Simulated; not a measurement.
## Single-point calculation of K8Ta8O24F (part 1 of 2)

- system: K8Ta8O24F (defect cell, 41 atoms in the cell)
- method: DFT, HSE06, PAW, plane waves (unnamed code)

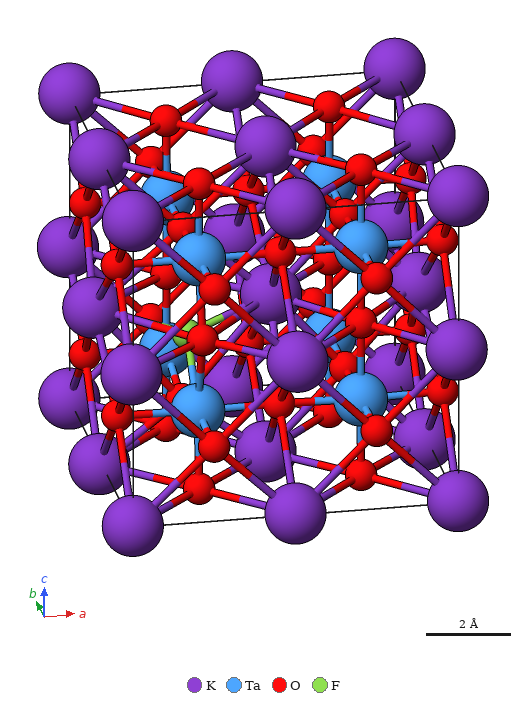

**Figure 1.** The structure (ball-and-stick view of the cell of the calculation, seen at an oblique angle).

## Input
```yaml
crystal:
  lattice:
    - [7.970878, 0.000000, 0.000000]
    - [0.000000, 7.970878, 0.000000]
    - [0.000000, 0.000000, 7.970878]
  atoms:
    - { symbol: K, position: [0.999297, 0.003845, 0.003462] }
    - { symbol: K, position: [0.993908, 0.998476, 0.503053] }
    - { symbol: K, position: [0.993755, 0.503317, 0.998027] }
    - { symbol: K, position: [0.976559, 0.509864, 0.509694], spin: 0.143 }
    - { symbol: K, position: [0.499450, 0.003690, 0.003309] }
    - { symbol: K, position: [0.504954, 0.998446, 0.502778] }
    - { symbol: K, position: [0.505045, 0.503046, 0.998003] }
    - { symbol: K, position: [0.523060, 0.510040, 0.509913], spin: 0.143 }
    - { symbol: Ta, position: [0.248549, 0.256685, 0.255938] }
    - { symbol: Ta, position: [0.249260, 0.247535, 0.756859] }
    - { symbol: Ta, position: [0.249332, 0.757700, 0.247484] }
    - { symbol: Ta, position: [0.249928, 0.748346, 0.748171] }
    - { symbol: Ta, position: [0.748567, 0.254140, 0.253868] }
    - { symbol: Ta, position: [0.749263, 0.253215, 0.754329] }
    - { symbol: Ta, position: [0.749339, 0.754559, 0.252925] }
    - { symbol: Ta, position: [0.749883, 0.755626, 0.755306] }
    - { symbol: O, position: [0.249790, 0.242786, 0.005393] }
    - { symbol: O, position: [0.249485, 0.186156, 0.516156], spin: 0.143 }
    - { symbol: O, position: [0.249347, 0.762282, 0.995146] }
    - { symbol: O, position: [0.249363, 0.754686, 0.497252], spin: 0.143 }
    - { symbol: O, position: [0.749800, 0.253447, 0.005992] }
    - { symbol: O, position: [0.749859, 0.253578, 0.505085] }
    - { symbol: O, position: [0.749384, 0.755181, 0.002724] }
    - { symbol: O, position: [0.749388, 0.755831, 0.502591] }
    - { symbol: O, position: [0.001201, 0.258746, 0.258330] }
    - { symbol: O, position: [0.998804, 0.252043, 0.755711] }
    - { symbol: O, position: [0.998805, 0.756008, 0.251837] }
    - { symbol: O, position: [0.998342, 0.750340, 0.750051] }
    - { symbol: O, position: [0.498445, 0.258983, 0.258621] }
    - { symbol: O, position: [0.500437, 0.251757, 0.755824] }
    - { symbol: O, position: [0.500359, 0.756174, 0.251547] }
    - { symbol: O, position: [0.500332, 0.750219, 0.749945] }
    - { symbol: O, position: [0.249685, 0.005747, 0.242450] }
    - { symbol: O, position: [0.249387, 0.995379, 0.762050] }
    - { symbol: O, position: [0.249433, 0.516613, 0.185084], spin: 0.143 }
    - { symbol: O, position: [0.249389, 0.497545, 0.754016], spin: 0.143 }
    - { symbol: O, position: [0.749784, 0.006280, 0.253179] }
    - { symbol: O, position: [0.749409, 0.002987, 0.754900] }
    - { symbol: O, position: [0.749791, 0.505387, 0.253297] }
    - { symbol: O, position: [0.749415, 0.502871, 0.755568] }
    - { symbol: F, position: [0.249990, 0.434211, 0.432802], spin: 0.143 }
  symmetry: { detect: false }
kpoints:
  mp_grid: { grid: [1, 1, 1], shift: [0.25, 0.25, 0.25] }
hamiltonian:
  xc: hse06
magnetization:
  spin_polarized: true
scf:
  occupations: { method: fermi_dirac, width: 0.01 }
output:
  forces: true
  eigenvalues: true
  populations: true
  eigenstates: { kpoints: [[0.25, 0.25, 0.25]], e_range: [-6.0, 6.0], localisation: true }
  write_density: true
  write_potential: true
  elf: true
  volumetric_format: npy
```

Launch command:
```bash
dft run in.yaml --threads 8 --pin off --max-ram 17100MiB --runs-dir r --events-out ev --progress --plain
```

## Output
```
Pseudopotentials: kind: paw
Functional definition: HSE06
  parameter a = 0.25
  parameter omega = 0.11/bohr
  exchange = pbe_x - a*pbe_x_sr(omega) + a*exact_x_sr(omega)
  correlation = pbe_c
Crystal: 41 atoms, lattice volume = 506.429 Å³
Basis set: ecut = 420 eV, 9843 PW (Γ), exchange–correlation on 108×108×108 points (8 copies of the dense FFT grid, shifted against one another)
Bands: 206, of which v1, the nominal top of the filled ones, is band 164 counted from 1 (163 counted from 0)
Symmetry: 1 space group operations
k-points: 1
Non-local potential: K, projectors of the file, l = 0: 3, l = 1: 2, l = 2: 2
Non-local potential: Ta, projectors of the file, l = 0: 3, l = 1: 2, l = 2: 2, l = 3: 1
Non-local potential: O, projectors of the file, l = 0: 2, l = 1: 2, l = 2: 1
Non-local potential: F, projectors of the file, l = 0: 2, l = 1: 2, l = 2: 1
PAW form: soft (Blöchl's): semilocal exchange-correlation on the pseudo side does not see the compensation charge
PAW frozen core: K, regenerated for the run's functional, and the local potential with it (the file was generated under x = pbe(κ = 0.804, μ = 0.2195149727645171), c = pbe(β = 0.06672455060314922))
PAW frozen core: Ta, regenerated for the run's functional, and the local potential with it (the file was generated under x = pbe(κ = 0.804, μ = 0.2195149727645171), c = pbe(β = 0.06672455060314922))
PAW frozen core: O, regenerated for the run's functional, and the local potential with it (the file was generated under x = pbe(κ = 0.804, μ = 0.2195149727645171), c = pbe(β = 0.06672455060314922))
PAW frozen core: F, regenerated for the run's functional, and the local potential with it (the file was generated under x = pbe(κ = 0.804, μ = 0.2195149727645171), c = pbe(β = 0.06672455060314922))
PAW one-centre angular grid: K, 110 points (default); XC on 64 Gauss nodes
PAW one-centre angular grid: Ta, 590 points (default); XC on 64 Gauss nodes
PAW one-centre angular grid: O, 110 points (default); XC on 96 Gauss nodes
PAW one-centre angular grid: F, 110 points (default); XC on 64 Gauss nodes
Initial density: superposition of atomic densities (chi_scale 0.1, normalization cell, long waves kept (reshape's long-wave potential 0.32 eV rms))
Starting moments: Σ|m| = 1.001 μB on 7 of 41 sites
Initial wavefunctions: pseudopotential atomic-orbital guess
Functional: x = pbe(κ = 0.804, μ = 0.2195149727645171), c = pbe(β = 0.06672455060314922), warm-up for x = pbe(κ = 0.804, μ = 0.2195149727645171) + 0.25 (exact − pbe) at short range (hse, ω = 0.20786987370883472 Å⁻¹), c = pbe(β = 0.06672455060314922); HSE06 as pw.x's `hse` composes it (authors' and Libxc's form: `xc: wpbeh`)
SCF iter   1: F=—  HF=-106250.821266 eV  |F-HF|=—  |Δ(HF+E_count)|=         —  Δρ=9.74e-2 (↑9.74e-2 ↓9.49e-2)  dr2=3.48e2  dr2_m=7.71e-2  M=0.185 μB ∫|m|=0.314 μB  β_m=0.30  ethr=1.00e-1  ⟨swp⟩=8.0  Hψ=1229  notcnv=0
preconditioner: auto → Kerker (q_TF=auto, 2.536 Å⁻¹)  [metal: Δε(μ)=0.005 eV  Ē_g=13.917 eV  σ=0.010 eV  W_gap=0.12  n_scr=146 (ndim 8)  ℏωp=25.9 eV  f_vac=0.000  D(μ)=55.56/eV (n_scr^D=738)]
spin=Collinear: Kerker preconditioning applied to the charge; magnetization (m = ρ↑ − ρ↓) channel mixes plain (no charge-response kernel on spin).
iter 2 solved again at ethr=7.63e-3 eV; its pass at ethr=1.00e-1 eV (dr2=2.50e1 eV) is discarded
SCF iter   2: F=—  HF=-106237.031018 eV  |F-HF|=—  |Δ(HF+E_count)|=    1.38e1  Δρ=3.94e-2 (↑3.76e-2 ↓3.94e-2)  dr2=2.48e1  dr2_m=2.81e-1  M=0.993 μB ∫|m|=1.073 μB  β_m=0.30  ethr=7.63e-3  ⟨swp⟩=8.5  Hψ=1752  notcnv=0
preconditioner: auto → none  [insulator: Δε(μ)=0.114 eV  Ē_g=13.895 eV  σ=0.010 eV  W_gap=0.99  n_scr=146 (ndim 8)  ℏωp=25.9 eV  f_vac=0.000  D(μ)=0.65/eV (n_scr^D=0)]
SCF iter   3: F=—  HF=-106230.993819 eV  |F-HF|=—  |Δ(HF+E_count)|=    6.04e0  Δρ=2.41e-2 (↑2.14e-2 ↓2.41e-2)  dr2=7.52e0  dr2_m=1.50e-1  M=1.000 μB ∫|m|=1.091 μB  β_m=0.30  ethr=7.59e-3  ⟨swp⟩=8.0  Hψ=1066  notcnv=0
SCF iter   4: F=—  HF=-106230.114753 eV  |F-HF|=—  |Δ(HF+E_count)|=   8.79e-1  Δρ=1.54e-2 (↑1.25e-2 ↓1.54e-2)  dr2=2.90e0  dr2_m=1.48e-1  M=1.000 μB ∫|m|=1.111 μB  β_m=0.30  ethr=2.30e-3  ⟨swp⟩=7.0  Hψ=1014  notcnv=0
SCF iter   5: F=—  HF=-106229.845878 eV  |F-HF|=—  |Δ(HF+E_count)|=   2.69e-1  Δρ=8.07e-3 (↑6.65e-3 ↓8.07e-3)  dr2=6.18e-1  dr2_m=6.25e-2  M=1.000 μB ∫|m|=1.127 μB  β_m=0.30  ethr=8.87e-4  ⟨swp⟩=7.0  Hψ=1040  notcnv=0  defer=6
SCF iter   6: F=—  HF=-106229.951781 eV  |F-HF|=—  |Δ(HF+E_count)|=   1.06e-1  Δρ=7.90e-3 (↑4.41e-3 ↓7.90e-3)  dr2=5.67e-1  dr2_m=6.48e-2  M=1.000 μB ∫|m|=1.139 μB  β_m=0.30  ethr=1.89e-4  ⟨swp⟩=7.0  Hψ=1023  notcnv=0  defer=6
SCF iter   7: F=—  HF=-106229.942808 eV  |F-HF|=—  |Δ(HF+E_count)|=   8.97e-3  Δρ=4.92e-3 (↑2.87e-3 ↓4.92e-3)  dr2=1.42e-1  dr2_m=3.28e-2  M=1.000 μB ∫|m|=1.149 μB  β_m=0.30  ethr=1.73e-4  ⟨swp⟩=14.5  Hψ=936  notcnv=0
SCF iter   8: F=—  HF=-106229.956775 eV  |F-HF|=—  |Δ(HF+E_count)|=   1.40e-2  Δρ=2.18e-3 (↑1.57e-3 ↓2.18e-3)  dr2=1.10e-2  dr2_m=1.36e-2  M=1.000 μB ∫|m|=1.159 μB  β_m=0.30  ethr=4.34e-5  ⟨swp⟩=12.5  Hψ=912  notcnv=0
Mixer restart at iter 8: flushing history
spin-set hold released at iteration 8 (site moments contracting): the magnetisation degrees of freedom join the quasi-Newton model from the next iteration; the mixer history was flushed
SCF iter   9: F=—  HF=-106229.958475 eV  |F-HF|=—  |Δ(HF+E_count)|=   1.70e-3  Δρ=1.33e-3 (↑1.33e-3 ↓1.31e-3)  dr2=1.85e-3  dr2_m=7.26e-3  M=1.000 μB ∫|m|=1.163 μB  β_m=0.43  ethr=3.36e-6  ⟨swp⟩=8.0  Hψ=1100  notcnv=0  defer=6
SCF iter  10: F=—  HF=-106229.962346 eV  |F-HF|=—  |Δ(HF+E_count)|=   3.87e-3  Δρ=1.18e-3 (↑6.82e-4 ↓1.18e-3)  dr2=6.89e-3  dr2_m=3.07e-3  M=1.000 μB ∫|m|=1.174 μB  β_m=0.47  ethr=5.65e-7  ⟨swp⟩=12.5  Hψ=1136  notcnv=0
SCF iter  11: F=—  HF=-106229.966135 eV  |F-HF|=—  |Δ(HF+E_count)|=   3.79e-3  Δρ=1.62e-3 (↑5.30e-4 ↓1.62e-3)  dr2=3.06e-2  dr2_m=2.13e-3  M=1.000 μB ∫|m|=1.183 μB  β_m=0.24  ethr=5.65e-7  ⟨swp⟩=9.0  Hψ=1250  notcnv=0  defer=2  recentre
SCF iter  12: F=—  HF=-106229.962951 eV  |F-HF|=—  |Δ(HF+E_count)|=   3.18e-3  Δρ=3.79e-4 (↑3.09e-4 ↓3.79e-4)  dr2=3.22e-4  dr2_m=4.93e-4  M=1.000 μB ∫|m|=1.183 μB  β_m=0.32  ethr=5.65e-7  ⟨swp⟩=7.0  Hψ=1122  notcnv=0  defer=4
SCF iter  13: F=-106229.963177 eV  HF=-106229.963190 eV  |F-HF|=1.28e-5  |Δ(HF+E_count)|=   2.38e-4  Δρ=8.98e-5 (↑7.63e-5 ↓8.98e-5)  dr2=3.15e-5  dr2_m=2.30e-5  M=1.000 μB ∫|m|=1.190 μB  ethr=9.84e-8  ⟨swp⟩=4.0  Hψ=862  notcnv=0
SCF 1 stopped early in 13 iterations: F = -106229.963177 eV  dr2 = 3.15e-5
  greatest PAW one-centre occupation: 0.998 electrons in one spin orbital (limit 2), on the Ta atom at site 8 (counted from 0), in its partial waves of l = 0
Initial density: handed on by an earlier stage of this run
Starting moments: Σ|m| = 1.001 μB on 7 of 41 sites; this step starts from the density that it was given
Initial wavefunctions: those handed on with the density
Functional: x = pbe(κ = 0.804, μ = 0.2195149727645171) + 0.25 (exact − pbe) at short range (hse, ω = 0.20786987370883472 Å⁻¹), c = pbe(β = 0.06672455060314922); HSE06 as pw.x's `hse` composes it (authors' and Libxc's form: `xc: wpbeh`)
Exchange kernel: α = 0.2500, screened, ω = 0.2079 Å⁻¹, Wigner–Seitz truncation, v(0) = 776.2498 eV·Å³, q-mesh 1×1×1, nearest image of the exchange supercell L = 7.97 Å, pair-density grid 40×40×40, without the augmentation charges, whose exchange is taken in its separable form (sized by the pseudopotential files, 54×54×54 at the most)
Frozen-core exchange: fock
SCF iter   1: F=—  HF=-106237.096977 eV  |F-HF|=—  |Δ(HF+E_count)|=         —  Δρ=6.57e-3 (↑6.43e-3 ↓6.57e-3)  dr2=1.27e0  dr2_m=7.06e-3  M=1.000 μB ∫|m|=1.279 μB  β_m=0.30  ethr=9.62e-8  ⟨swp⟩=12.0  Hψ=2464  notcnv=0
preconditioner: auto → none  [insulator: Δε(μ)=1.713 eV  Ē_g=15.730 eV  σ=0.010 eV  W_gap=1.00  n_scr=146 (ndim 8)  ℏωp=25.9 eV  f_vac=0.013  D(μ)=0.00/eV (n_scr^D=0)]
SCF iter   2: F=—  HF=-106236.875201 eV  |F-HF|=—  |Δ(HF+E_count)|=   2.22e-1  Δρ=4.06e-3 (↑3.76e-3 ↓4.06e-3)  dr2=2.59e-1  dr2_m=7.25e-3  M=1.000 μB ∫|m|=1.307 μB  β_m=0.39  ethr=9.62e-8  ⟨swp⟩=7.0  Hψ=1953  notcnv=0
SCF iter   3: F=—  HF=-106236.841280 eV  |F-HF|=—  |Δ(HF+E_count)|=   3.39e-2  Δρ=3.00e-3 (↑2.76e-3 ↓3.00e-3)  dr2=8.18e-2  dr2_m=3.17e-3  M=1.000 μB ∫|m|=1.335 μB  β_m=0.50  ethr=9.62e-8  ⟨swp⟩=7.0  Hψ=1984  notcnv=0
SCF iter   4: F=—  HF=-106236.818790 eV  |F-HF|=—  |Δ(HF+E_count)|=   2.25e-2  Δρ=1.24e-3 (↑1.04e-3 ↓1.24e-3)  dr2=2.10e-2  dr2_m=1.69e-3  M=1.000 μB ∫|m|=1.336 μB  β_m=0.48  ethr=9.62e-8  ⟨swp⟩=6.0  Hψ=1728  notcnv=0
SCF iter   8: F=-106236.814321 eV  HF=-106236.814338 eV  |F-HF|=1.74e-5  |Δ(HF+E_count)|=   3.29e-5  Δρ=7.59e-5 (↑6.58e-5 ↓7.59e-5)  dr2=2.85e-5  dr2_m=1.73e-5  M=1.000 μB ∫|m|=1.353 μB  ethr=5.74e-8  ⟨swp⟩=5.0  Hψ=836  notcnv=0
SCF 2 stopped early in 8 iterations: F = -106236.814321 eV  dr2 = 2.85e-5
  Residual-converged pass: ⟨swp⟩=4.0  Hψ=1180  notcnv=0  max |occ|·‖R‖ = 4.4e-6 eV (tolerance 6.7e-6 eV)  dr2=2.76e-5  dr2_m=1.74e-5  dr2_onsite=4.14e-6  max |Δocc| = 0.0e0
  greatest PAW one-centre occupation: 0.997 electrons in one spin orbital (limit 2), on the Ta atom at site 11 (counted from 0), in its partial waves of l = 0
hybrid outer 1: dexx = +1.647e-1 eV, tail = 1.91e-4 eV
```

Run time: a run of the HSE06 single point behind this (41 atoms in its input) took 12 s on one NVIDIA GB200 GPU, with 8 threads of Arm Neoverse V2. The host was shared with other jobs. The unnamed code was a development build.
